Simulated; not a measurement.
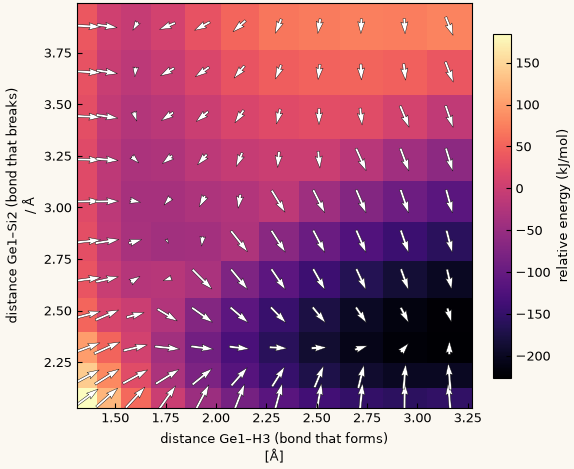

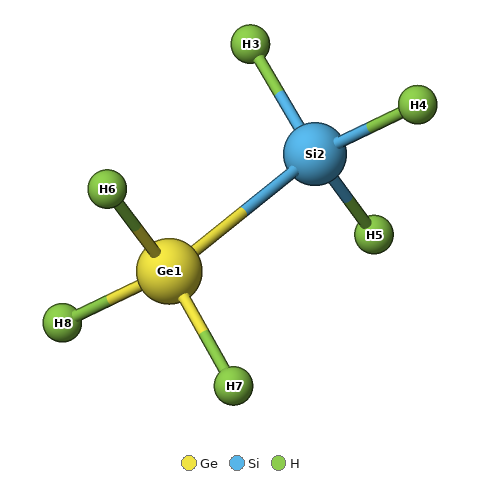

Energy landscape of the reacting system GeH₆Si (fragments GeH₆Si where the first distance is long, GeH₄ + H₂Si where the second is long). 
- Coordinates scanned: (1) distance Ge1–H3 (bond that forms); (2) distance Ge1–Si2 (bond that breaks).
- Relaxed at each point: all other coordinates.
- Grid: 11 × 11 points.
- Points are written as (first, second).
- All energies are given in kJ/mol relative to a guessed transition structure relaxed with its forming and breaking bonds held.
- Energies and slopes of some neighbouring points disagree (a jump in structure or state, or too coarse a mesh). The reference is spin-restricted, so regions where a bond is pulled apart into radicals lie too high.
- Level of theory: RKS B3LYP-D4/def2-SVP.

The picture shows one coloured cell a grid point, arrows along the force (downhill), their lengths compressed. The second picture is the structure at the lowest point.

**Where are the lowest and the highest points?**

The lowest grid point is at (3.159 Å, 2.320 Å), −226 kJ/mol from a guessed transition structure relaxed with its forming and breaking bonds held. It lies at the edge of the scanned range, so the true minimum may lie outside. Some other grid points that lie below all their computed neighbours, which need not make them true minima: (1.759 Å, 2.836 Å) (186 kJ/mol higher). The highest grid point, (1.359 Å, 2.079 Å), lies 411 kJ/mol above the lowest.

Grid values (kJ/mol):

```tsv
second ↓, first →	1.359	1.460	1.600	1.759	1.932	2.116	2.310	2.512	2.721	2.937	3.159
3.879	38	5	−5	8	31	53	66	72	74	74	79
3.657	32	−2	−14	−4	15	33	44	49	50	48	37
3.441	26	−8	−23	−16	−1	14	22	25	23	9	−10
3.232	22	−14	−31	−27	−16	−6	−1	−1	−18	−41	−61
3.030	22	−16	−35	−35	−29	−24	−14	−45	−71	−94	−112
2.836	28	−11	−34	−40	−39	−28	−65	−96	−122	−143	−160
2.652	35	−2	−21	−21	−33	−75	−111	−141	−166	−185	−199
2.479	52	12	−1	−25	−71	−112	−147	−175	−198	−214	−224
2.320	101	51	7	−41	−88	−128	−161	−188	−208	−221	−226
2.180	141	83	24	−31	−78	−117	−148	−172	−189	−199	−199
2.079	185	121	55	−1	−48	−85	−115	−137	−152	−158	−153
```

Each point was launched as `dft run input.yaml --threads 1 --pin off --max-ram 2560MiB --backend cpu --events-out ev --progress --plain --runs-dir out`. The whole map (121 points run) took 20 min on 1 thread of AMD EPYC 7R43 64-Core Processor (Zen 3) (shared host).
